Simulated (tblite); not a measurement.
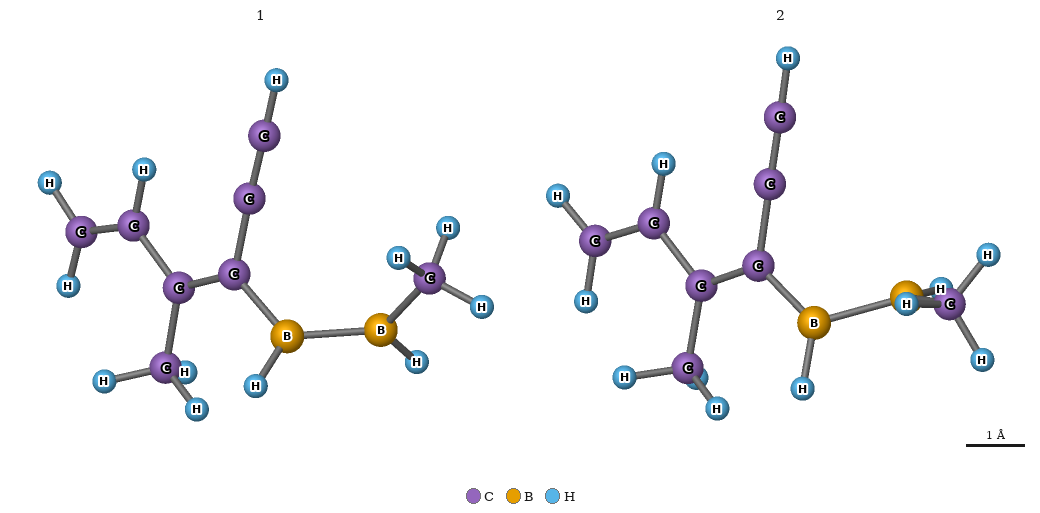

Two geometries of C8H12B2, drawn at one scale. One is the start of a relaxation, the other its converged end. Style: ball-and-stick. Shown at a tilt.

The calculation used GFN2-xTB geometry optimisation, gas phase (tblite). 

Q: Which one is relaxed?

A: Structure 1 is the relaxed one. After 221 geometry steps the energy has fallen by 15.7 kcal/mol. The largest move after the best rigid fit is that of an H atom, 1.30 Å. Largest moves by element: H 1.30 Å, B 0.58 Å, C 0.56 Å. Among the contacts that change: C–C 1.467 → 1.415 Å, B–B 1.669 → 1.631 Å, C–H 1.125 → 1.089 Å, C–C 1.326 → 1.360 Å. Among the angles between lasting bonds that change: C–B–H 126.1° → 116.2°, B–B–H 115.0° → 122.6°, C–C–C 118.7° → 125.9°. Groups turn about B–C by about 30°, B–C by about 25°. The run took 5 s on 1 thread of Intel(R) Xeon(R) Processor @ 2.50GHz, with other jobs on the host.
